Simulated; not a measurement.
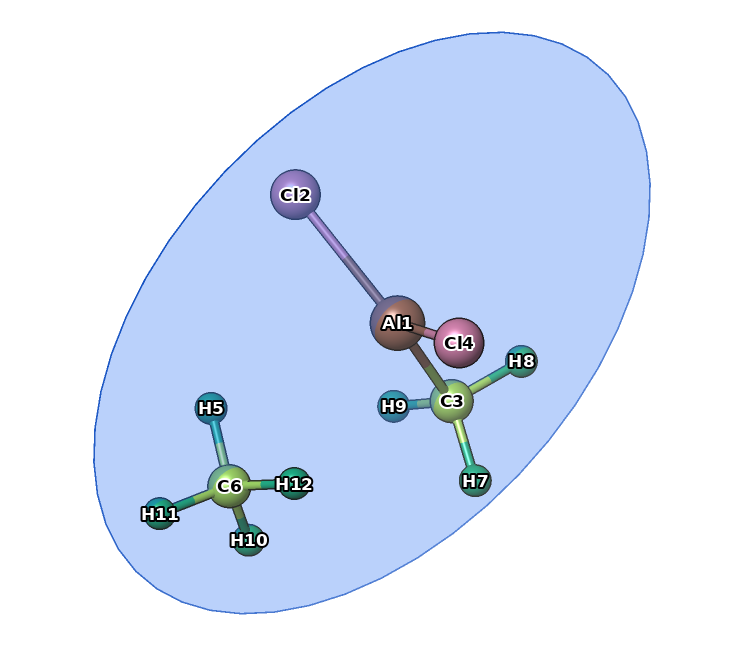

A disc through the centre of mass is drawn in. Depth is shown by fading: the farther an atom, the more it takes the colour of the background. The geometry was computed by an optimisation with PBE0-D4/def2-TZVP.

Q: Is the plane of the disc a mirror plane of the structure?

A: Yes. The reflection leaves Al1, C3, C6, H8, H10, H11 in place and moves Cl2 ↔ Cl4; H5 ↔ H12; H7 ↔ H9. The point group is Cs.

The PBE0-D4/def2-TZVP run behind this (12 atoms in its input) took 57 s of wall time on 8 threads of Intel Xeon Platinum 8488C. The host was shared with other jobs. The program was a development build.
